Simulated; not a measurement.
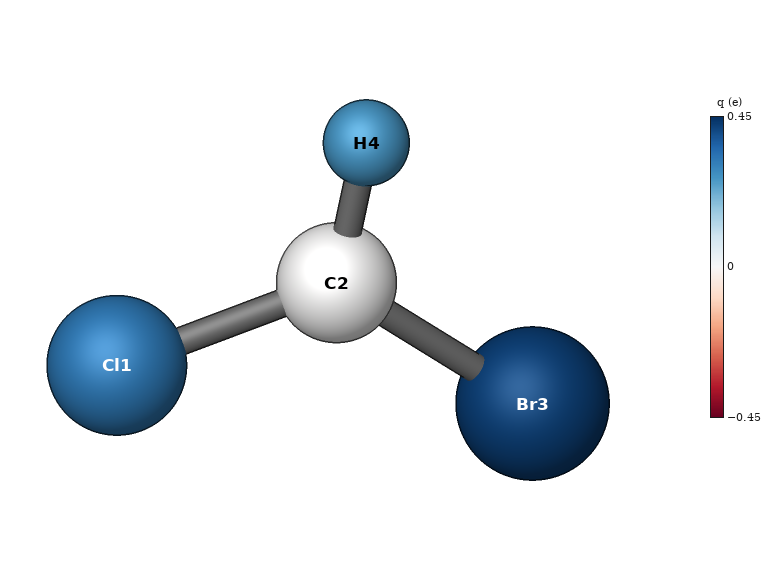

Atoms are coloured by their Mulliken charges. State: charge +1, singlet. Computed geometry: PBE0-D4/def2-TZVP optimisation. No frequency run is at hand to confirm it as a minimum. Level of theory: RKS PBE0-D4/def2-TZVP.

Give the Mulliken charges atom by atom.

```json
{"atom": "Cl1", "value (e)": "0.32"}
{"atom": "C2", "value (e)": "0.00"}
{"atom": "Br3", "value (e)": "0.42"}
{"atom": "H4", "value (e)": "0.26"}
```

Mulliken values depend strongly on the basis set and can even reverse the polarity of a bond.

The PBE0-D4/def2-TZVP relaxation behind this (4 atoms in its input) needed 18 s of wall time on 2 threads of Arm Neoverse V1. The host was shared with other jobs. The program was a development build.
